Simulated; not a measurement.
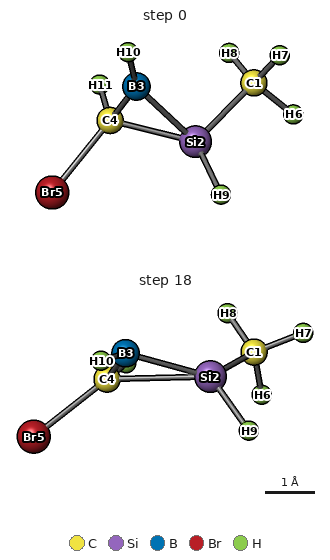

The structure of C2H6BBrSi (coarse preliminary run) before (top) and after (bottom) a relaxation, at one scale.

Style: ball-and-stick. Shown at a tilt.

The start comes from a force field.

Method: RKS PBE-D4/def2-SVP.

Input
```yaml
crystal:
  periodic: [false, false, false]
  atoms:
    - {symbol: C, position_ang: [-1.307200, 0.245600, 1.087000]}
    - {symbol: Si, position_ang: [-0.067900, 0.723300, -0.201600]}
    - {symbol: B, position_ang: [1.435600, -0.609000, 0.004500]}
    - {symbol: C, position_ang: [0.586600, -0.593600, -1.235900]}
    - {symbol: Br, position_ang: [1.403800, 0.009600, -2.850000]}
    - {symbol: H, position_ang: [-2.143800, 1.087000, 1.081100]}
    - {symbol: H, position_ang: [-0.855700, 0.236700, 2.081000]}
    - {symbol: H, position_ang: [-1.771600, -0.673200, 0.818700]}
    - {symbol: H, position_ang: [0.575700, 2.068400, -0.130800]}
    - {symbol: H, position_ang: [2.373000, -1.063500, 0.653000]}
    - {symbol: H, position_ang: [-0.163000, -1.488400, -1.286500]}
basis:
  gaussian: {orbitals: def2-SVP}
hamiltonian: {xc: pbe, dispersion: d4}
relax: {f_tol: 0.03, max_steps: 200}
```

Command:
```bash
dft run in.yaml --threads 4 --pin off --events-out ev --progress --plain --max-ram 10444MiB
```

### Summarise the run.

The largest move after the best rigid fit is that of H10, 1.08 Å. By element the largest moves are H 1.08 Å, Si 0.96 Å, Br 0.78 Å, B 0.29 Å, C 0.18 Å. Among the contacts that change: Si2–Br5 3.113 → 3.938 Å, Si2–C4 1.798 → 2.214 Å, Si2–B3 2.019 → 1.918 Å, C1–H6 1.187 → 1.109 Å. Among the angles between lasting bonds that change: Si2–C4–Br5 114.3° → 143.6°, C1–Si2–B3 104.9° → 130.8°, Si2–C4–H11 110.6° → 85.5°. After 15 accepted moves (18 points after the start) the energy has fallen by 1.396 eV. The largest force component goes from 3.2 to 0.0064 eV/Å. The line search rejected the trial steps at points 7, 12, 16 of the run, counted from 0. Cost: 14 s on 4 threads of AMD EPYC 9R45 96-Core, on a shared host.
